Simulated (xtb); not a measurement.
# Molecular dynamics, with input and output: P₄S₃

P₄S₃, SMILES s1p2sp3p1p3s2, computed with GFN1-xTB (xtb 6.7.1 later snapshot).

The geometry was optimised with GFN1-xTB.

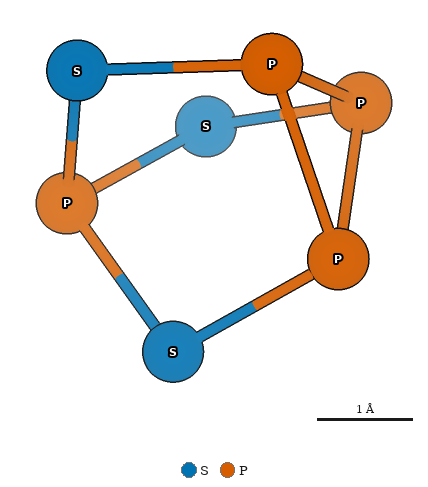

The structure as given in the input (ball-and-stick view, seen at a tilt).

### The input (mol.xyz)
```
7
start
S     -1.967573    -0.239088     0.135206
P     -0.394245    -1.447852     0.834319
S      0.738601    -1.591264    -0.932441
P      0.922998     0.406345    -1.516180
P     -0.952883     1.343250    -0.776737
P      0.919375     1.517254     0.409762
S      0.733728     0.011366     1.846082
```

### File detailed.inp
```
$md
   temp=200
   time=0.2
   step=2
   dump=20
   hmass=1
   shake=0
   nvt=false
$end
```

Hardware: 1 thread of Arm Neoverse V2, 24 GiB of memory available, shared host.

Command:
```bash
xtb mol.xyz -u 0 --md -I detailed.inp --gfn 1 > run.log 2> xtb.err
```

### What the program printed
```
* xtb version 6.7.1
   ID    Z sym.   atoms
    1   16 S      1, 3, 7
    2   15 P      2, 4-6

           -------------------------------------------------
          |                Calculation Setup                |
           -------------------------------------------------

          program call               : xtb mol.xyz -u 0 --md -I detailed.inp --gfn 1
          coordinate file            : mol.xyz
          omp threads                :                     1

           -------------------------------------------------
          |                 G F N 1 - x T B                 |
           -------------------------------------------------

      * Hamiltonian:
        H0-scaling (s, p, d)           1.850000    2.250000    2.000000
        zeta-weighting                 0.000000
      * Dispersion:
        s8                             2.400000
        a1                             0.630000
        a2                             5.000000
        s9                             0.000000
      * Repulsion:
        kExp                           1.500000
        rExp                           1.000000
      * Coulomb:
        alpha                          2.000000
        third order                    atomic
        anisotropic                    false
      * Halogen bond correction:
        rad-scale                      1.300000
        damping                        0.440000

          ...................................................
          :                      SETUP                      :
          :.................................................:
          :  # basis functions                  70          :
          :  # atomic orbitals                  63          :
          :  # shells                           21          :
          :  # electrons                        38          :
          :  # halogen bonds                     0          :
          :  max. iterations                   250          :
          :  Hamiltonian                  GFN1-xTB          :
          :  restarted?                      false          :
          :  GBSA solvation                  false          :
          :  PC potential                    false          :
          :  electronic temp.          300.0000000     K    :
          :  accuracy                    1.0000000          :
          :  -> integral cutoff          0.2500000E+02      :
          :  -> integral neglect         0.1000000E-07      :
          :  -> SCF convergence          0.1000000E-05 Eh   :
          :  -> wf. convergence          0.2000000E-04 e    :
          :  Broyden damping             0.4000000          :
          :  net charge                          0          :
          :  unpaired electrons                  0          :
          ...................................................

 iter      E             dE          RMSdq      gap      omega  full diag
   1    -21.8439287 -0.218439E+02  0.359E+00    3.23       0.0  T
   2    -21.8381937  0.573492E-02  0.186E+00    3.25       1.0  T
   3    -21.7421830  0.960108E-01  0.261E+00    3.22       1.0  T
   4    -21.8419128 -0.997298E-01  0.402E-01    3.22       1.0  T
   5    -21.8470564 -0.514355E-02  0.324E-02    3.26       1.2  T
   6    -21.8470749 -0.185183E-04  0.235E-02    3.26       1.6  T
   7    -21.8470787 -0.379464E-05  0.964E-03    3.26       3.9  T
   8    -21.8470805 -0.176736E-05  0.251E-03    3.26      15.0  T
   9    -21.8470806 -0.169505E-06  0.489E-04    3.26      77.2  T
  10    -21.8470806 -0.424301E-08  0.246E-04    3.26     153.4  T
  11    -21.8470806 -0.120940E-08  0.287E-05    3.26    1317.0  T
  12    -21.8470806 -0.140332E-10  0.153E-05    3.26    2463.9  T

   *** convergence criteria satisfied after 12 iterations ***

         #    Occupation            Energy/Eh            Energy/eV
      -------------------------------------------------------------
         1        2.0000           -0.8799658             -23.9451
       ...           ...                  ...                  ...
        13        2.0000           -0.4569111             -12.4332
        14        2.0000           -0.4385897             -11.9346
        15        2.0000           -0.4385670             -11.9340
        16        2.0000           -0.4246233             -11.5546
        17        2.0000           -0.4003125             -10.8931
        18        2.0000           -0.3906951             -10.6314
        19        2.0000           -0.3906912             -10.6312 (HOMO)
        20                         -0.2710514              -7.3757 (LUMO)
        21                         -0.2549770              -6.9383
        22                         -0.2444308              -6.6513
        23                         -0.2444283              -6.6512
        24                         -0.2033264              -5.5328
       ...                                ...                  ...
        63                          1.1116526              30.2496
      -------------------------------------------------------------
                  HL-Gap            0.1196399 Eh            3.2556 eV
             Fermi-level           -0.3308713 Eh           -9.0035 eV

 SCC (total)                   0 d,  0 h,  0 min,  0.016 sec
 SCC setup                      ...        0 min,  0.000 sec (  0.373%)
 Dispersion                     ...        0 min,  0.000 sec (  0.140%)
 classical contributions        ...        0 min,  0.000 sec (  0.026%)
 integral evaluation            ...        0 min,  0.004 sec ( 22.151%)
 iterations                     ...        0 min,  0.006 sec ( 39.738%)
 molecular gradient             ...        0 min,  0.006 sec ( 36.428%)
 printout                       ...        0 min,  0.000 sec (  1.074%)

         :::::::::::::::::::::::::::::::::::::::::::::::::::::
         ::                     SUMMARY                     ::
         :::::::::::::::::::::::::::::::::::::::::::::::::::::
         :: total energy             -21.792601842052 Eh    ::
         :: gradient norm              0.000181149492 Eh/a0 ::
         :: HOMO-LUMO gap              3.255566213448 eV    ::
         ::.................................................::
         :: SCC energy               -21.847080631417 Eh    ::
         :: -> electrostatic           0.004667447083 Eh    ::
         :: repulsion energy           0.063310333355 Eh    ::
         :: dispersion energy         -0.008831543990 Eh    ::
         :: halogen bond corr.         0.000000000000 Eh    ::
         :: add. restraining           0.000000000000 Eh    ::
         :: total charge              -0.000000000000 e     ::
         :::::::::::::::::::::::::::::::::::::::::::::::::::::

           -------------------------------------------------
          |                Property Printout                |
           -------------------------------------------------

    * Orbital Energies and Occupations

         #    Occupation            Energy/Eh            Energy/eV
      -------------------------------------------------------------
         1        2.0000           -0.8799658             -23.9451
       ...           ...                  ...                  ...
         7        2.0000           -0.7028247             -19.1248
         8        2.0000           -0.5080844             -13.8257
         9        2.0000           -0.5080735             -13.8254
        10        2.0000           -0.5060536             -13.7704
        11        2.0000           -0.4633424             -12.6082
        12        2.0000           -0.4569204             -12.4334
        13        2.0000           -0.4569111             -12.4332
        14        2.0000           -0.4385897             -11.9346
        15        2.0000           -0.4385670             -11.9340
        16        2.0000           -0.4246233             -11.5546
        17        2.0000           -0.4003125             -10.8931
        18        2.0000           -0.3906951             -10.6314
        19        2.0000           -0.3906912             -10.6312 (HOMO)
        20                         -0.2710514              -7.3757 (LUMO)
        21                         -0.2549770              -6.9383
        22                         -0.2444308              -6.6513
        23                         -0.2444283              -6.6512
        24                         -0.2033264              -5.5328
        25                         -0.2032983              -5.5320
        26                         -0.1864395              -5.0733
        27                         -0.1816294              -4.9424
        28                         -0.1816205              -4.9421
        29                         -0.0517872              -1.4092
        30                         -0.0517767              -1.4089
       ...                                ...                  ...
        63                          1.1116526              30.2496
      -------------------------------------------------------------
                  HL-Gap            0.1196399 Eh            3.2556 eV
             Fermi-level           -0.3308713 Eh           -9.0035 eV

  Mulliken/CM5 charges         n(s)   n(p)   n(d)
     1     -0.09986 -0.05665   1.894  4.195  0.010
     2      0.15416  0.09299   1.840  2.559  0.446
     3     -0.09986 -0.05666   1.894  4.195  0.010
     4      0.04849  0.02567   1.823  2.881  0.248
     5      0.04848  0.02567   1.823  2.881  0.248
     6      0.04847  0.02566   1.823  2.881  0.248
     7     -0.09988 -0.05668   1.894  4.195  0.010

Wiberg/Mayer (AO) data.
largest (>0.10) Wiberg bond orders for each atom

 ---------------------------------------------------------------------------
     #   Z sym  total        # sym  WBO       # sym  WBO       # sym  WBO
 ---------------------------------------------------------------------------
     1  16      2.491 --     5      1.176     2      1.131
     2  15      3.711 --     3      1.131     1      1.131     7      1.130
                             4      0.106     5      0.106     6      0.106
     3  16      2.491 --     4      1.176     2      1.131
     4  15      3.484 --     3      1.176     6      1.051     5      1.051
                             2      0.106
     5  15      3.484 --     1      1.176     6      1.051     4      1.051
                             2      0.106
     6  15      3.484 --     7      1.176     4      1.051     5      1.051
                             2      0.106
     7  16      2.491 --     6      1.176     2      1.130
 ---------------------------------------------------------------------------

Topologies differ in total number of bonds
Writing topology from bond orders to xtbtopo.mol

 dipole moment from electron density (au)
     X       Y       Z
   0.0901   0.3313  -0.1916  total (Debye):    0.999

           -------------------------------------------------
          | TOTAL ENERGY              -21.792601842052 Eh   |
          | GRADIENT NORM               0.000181149492 Eh/α |
          | HOMO-LUMO GAP               3.255566213448 eV   |
           -------------------------------------------------
           -------------------------------------------------
          |               Molecular Dynamics                |
           -------------------------------------------------
 trajectories on xtb.trj or xtb.trj.<n>

 MD time /ps        :    0.20
 dt /fs             :    2.00
 SCC accuracy       :    2.00
 temperature /K     :  200.00
 max steps          :   100
 block length (av.) :  2500
 dumpstep(trj) /fs  :   20.00    10
 dumpstep(coords)/fs: 1000.00   500
 H atoms mass (amu) :     1
 # deg. of freedom  :    21
 SHAKE off
         time (ps)    <Epot>      Ekin   <T>   T     Etot       error
      0    0.00      0.00000   0.0133    0.    0.   -21.77930   -0.0000
 average properties
 Epot               :  -21.571225285963585
 Epot (accurate SCC):  -21.786463210218312
 Ekin               :   5.6804781138709726E-003
 Etot               :  -21.565544807849715
 T                  :   170.83379124080267
 normal exit of md()

------------------------------------------------------------------------
------------------------------------------------------------------------
 total:
 *  cpu-time:     0 d,  0 h,  0 min,  1.380 sec
 * ratio c/w:     1.000 speedup
 SCF:
 *  cpu-time:     0 d,  0 h,  0 min,  0.016 sec
 * ratio c/w:     1.000 speedup
 MD:
 *  cpu-time:     0 d,  0 h,  0 min,  1.357 sec
 * ratio c/w:     1.000 speedup
```

### Standard error
```
normal termination of xtb
```

### Trajectory as extended XYZ (Å, eV, eV/Å), 10 frames, from step=0 to step=9
```
7
Properties=species:S:1:pos:R:3 step=0 time_fs=0.0 energy=-593.00691
S    -1.9676   -0.2391    0.1352
P    -0.3942   -1.4479    0.8343
S     0.7386   -1.5913   -0.9324
P     0.9230    0.4063   -1.5162
P    -0.9529    1.3433   -0.7767
P     0.9194    1.5172    0.4098
S     0.7337    0.0114    1.8461
7
Properties=species:S:1:pos:R:3 step=1 time_fs=20.0 energy=-592.75976
S    -2.0377   -0.3054    0.0984
P    -0.4334   -1.3950    0.8021
S     0.7677   -1.6372   -0.9668
P     0.9403    0.4235   -1.4838
P    -0.9525    1.3726   -0.7109
P     0.9590    1.4763    0.3669
S     0.7765    0.0734    1.8885
7
Properties=species:S:1:pos:R:3 step=2 time_fs=40.0 energy=-592.83762
S    -2.0357   -0.2917    0.0567
P    -0.3869   -1.3896    0.8091
S     0.7462   -1.5980   -0.9418
P     0.9266    0.3647   -1.5260
P    -0.9788    1.3529   -0.6820
P     0.9969    1.5077    0.4161
S     0.7531    0.0607    1.8637
7
Properties=species:S:1:pos:R:3 step=3 time_fs=60.0 energy=-592.89222
S    -1.9600   -0.2549    0.0604
P    -0.3634   -1.4419    0.8602
S     0.7188   -1.5756   -0.8994
P     0.8741    0.4012   -1.5487
P    -0.9282    1.3337   -0.7214
P     0.9735    1.5449    0.4139
S     0.7064   -0.0006    1.8304
7
Properties=species:S:1:pos:R:3 step=4 time_fs=80.0 energy=-592.83565
S    -1.8959   -0.2436    0.1260
P    -0.4170   -1.5164    0.8841
S     0.7309   -1.5828   -0.9072
P     0.8749    0.4503   -1.5429
P    -0.9048    1.3754   -0.8017
P     0.9160    1.5247    0.3950
S     0.7140   -0.0009    1.8396
7
Properties=species:S:1:pos:R:3 step=5 time_fs=100.0 energy=-592.85709
S    -1.9083   -0.2111    0.1857
P    -0.4183   -1.4968    0.8336
S     0.7519   -1.5758   -0.9366
P     0.9612    0.3911   -1.5299
P    -0.9981    1.3974   -0.8362
P     0.8878    1.4855    0.4179
S     0.7408    0.0146    1.8568
7
Properties=species:S:1:pos:R:3 step=6 time_fs=120.0 energy=-592.86167
S    -1.9915   -0.1698    0.2018
P    -0.3571   -1.4044    0.7800
S     0.7587   -1.6061   -0.9559
P     0.9933    0.3823   -1.4845
P    -1.0007    1.3290   -0.8119
P     0.8707    1.4862    0.4011
S     0.7461   -0.0118    1.8606
7
Properties=species:S:1:pos:R:3 step=7 time_fs=140.0 energy=-592.80564
S    -2.0518   -0.1853    0.1942
P    -0.3707   -1.3829    0.7893
S     0.7601   -1.6403   -0.9755
P     0.9605    0.4218   -1.4790
P    -0.9159    1.2668   -0.7913
P     0.8839    1.5386    0.4071
S     0.7550   -0.0116    1.8478
7
Properties=species:S:1:pos:R:3 step=8 time_fs=160.0 energy=-592.87711
S    -2.0083   -0.2414    0.1633
P    -0.4438   -1.4545    0.8235
S     0.7380   -1.5932   -0.9614
P     0.9459    0.3914   -1.5263
P    -0.9185    1.2905   -0.7880
P     0.9391    1.5827    0.4652
S     0.7676    0.0304    1.8181
7
Properties=species:S:1:pos:R:3 step=9 time_fs=180.0 energy=-592.88347
S    -1.9253   -0.2776    0.1088
P    -0.4361   -1.4968    0.8589
S     0.6933   -1.5531   -0.9006
P     0.9369    0.3966   -1.5297
P    -0.9491    1.3652   -0.7671
P     0.9560    1.5510    0.4215
S     0.7437    0.0207    1.8029
```

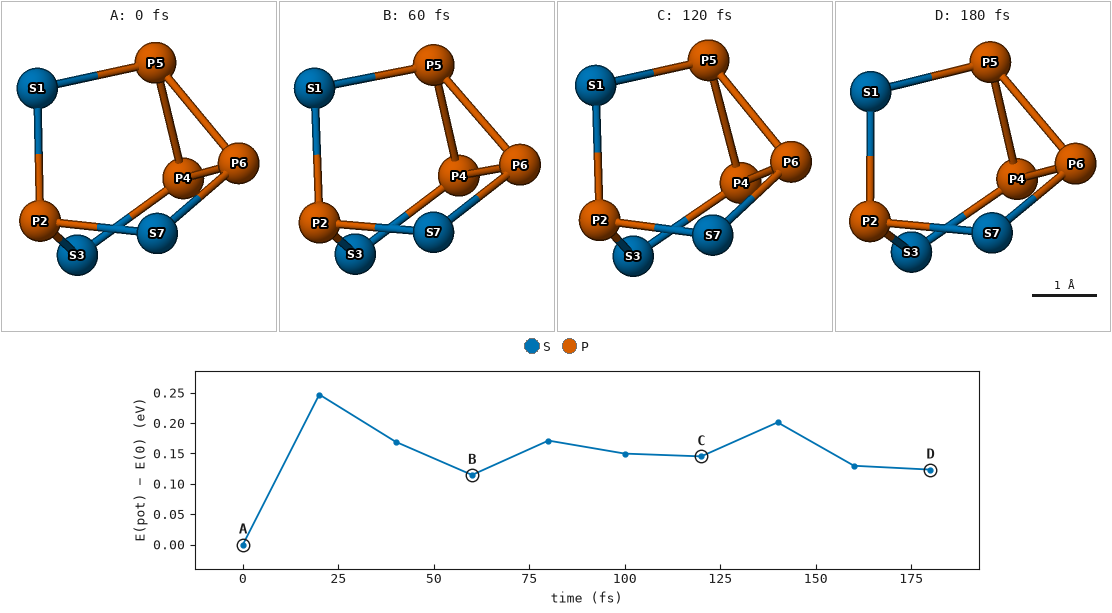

Frames of the molecular dynamics (ball-and-stick, seen at a tilt) above the curves, on which the letters mark them. The trajectory kept here has 10 frames over 180 fs. The potential energy ends 0.123 eV above its first value. After an unweighted best fit of the last frame on the first, the root-mean-square displacement is 0.05 Å.

### Results in brief

- outcome: finished
- trajectory: 10 frames kept, 180 fs
- electrons treated: 38
- potential energy (first step): −21.792602 hartree
- dispersion energy (first step): −0.008832 hartree
- basis functions (first step): 70
- wall time: 1.4 s
- peak memory: 0.073 GiB

Settings chosen away from the usual ones: method = gfn1-xtb; task = md; geo = {"prev": "A"}; x = {"md_temperature": 200, "md_time": 0.2, "time_step": 2, "md_dump": 20, "hydrogen_mass": 1, "shake": 0, "nvt": "false"}. These settings are looser than, or depart from, a standard set-up, so the numbers are not reference values for this system. So short a trajectory is not equilibrated.
